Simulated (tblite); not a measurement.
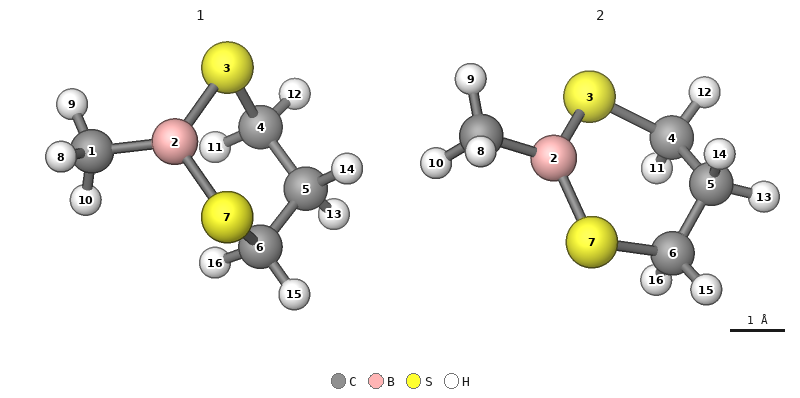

Two geometries of C4H9BS2, drawn at one scale. One is the start of a relaxation, the other its converged end. Style: ball-and-stick. Shown at a tilt.

Method: GFN2-xTB geometry optimisation, gas phase in tblite. 

Q: Which geometry has the lower energy?

A: Structure 2 is the relaxed one. The largest moves after the best rigid fit, 1.32 Å, are those of S3 and H10. By element the largest moves are S 1.32 Å, H 1.31 Å, B 0.77 Å, C 0.59 Å. Among the contacts that change: B2–S3 1.885 → 1.789 Å, B2–S7 1.869 → 1.790 Å, C4–H12 1.124 → 1.089 Å, C5–C6 1.545 → 1.518 Å. Bond angles that change, for instance: B2–S3–C4 92.5° → 106.6°, B2–S7–C6 93.1° → 106.1°, S3–B2–S7 116.9° → 126.3°. Groups turn about B2–S3 by about 75°, B2–S7 by about 75°, S3–C4 by about 30°. Over 81 geometry steps the energy falls by 105.9 kJ/mol.

The GFN2-xTB geometry optimisation behind this (16 atoms in its input) took 0.95 s on one thread of Arm Neoverse N1, with a peak memory of 0.18 GiB. The host was shared with other jobs, which can slow a run.
